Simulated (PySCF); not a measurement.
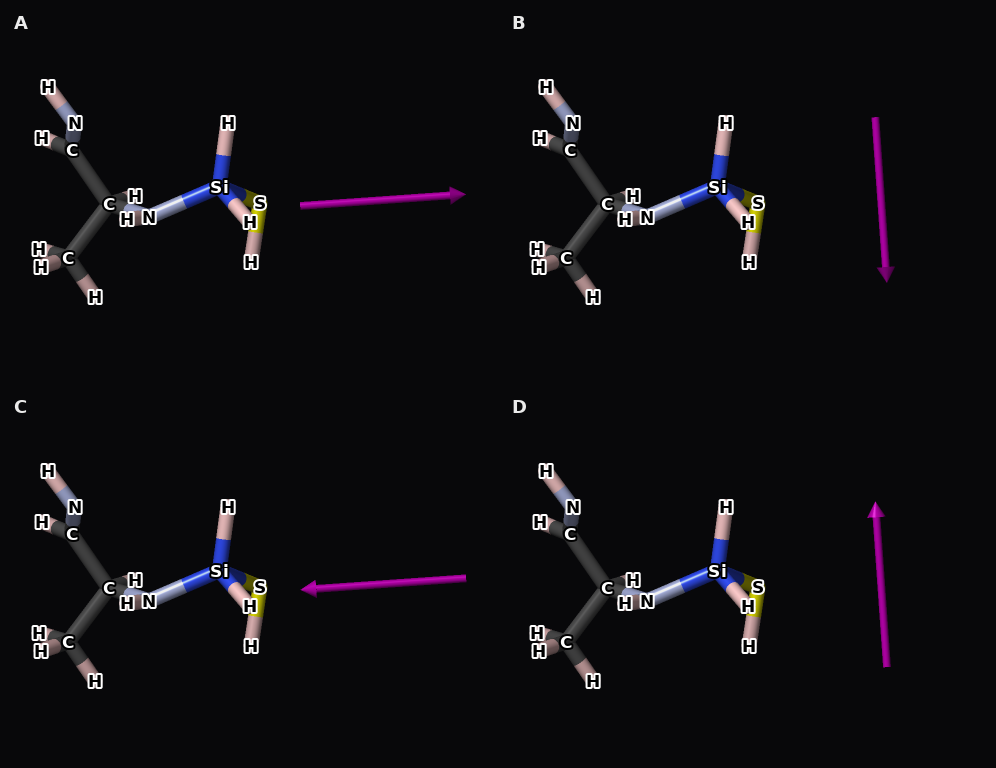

The same molecule four times, each with an arrow. Computed geometry: GFN2-xTB optimisation. No frequency run is at hand to confirm it as a minimum. Properties computed with PBE0/pcSseg-1, gas phase (PySCF 2.14.0).

Which arrow points along the dipole moment, from the negative to the positive end?

C. The dipole moment is 2.97 D.

The geometry is semi-empirical. Around Si such bond lengths and angles can be off by a tenth of an ångström or more and by several degrees, and values that hang on the shape move with them.

Cost: the PBE0/pcSseg-1 NMR shielding run behind this (17 atoms in its input) took 67 s on one thread of Arm Neoverse N1, with a peak memory of 0.83 GiB. The host was shared with other jobs.
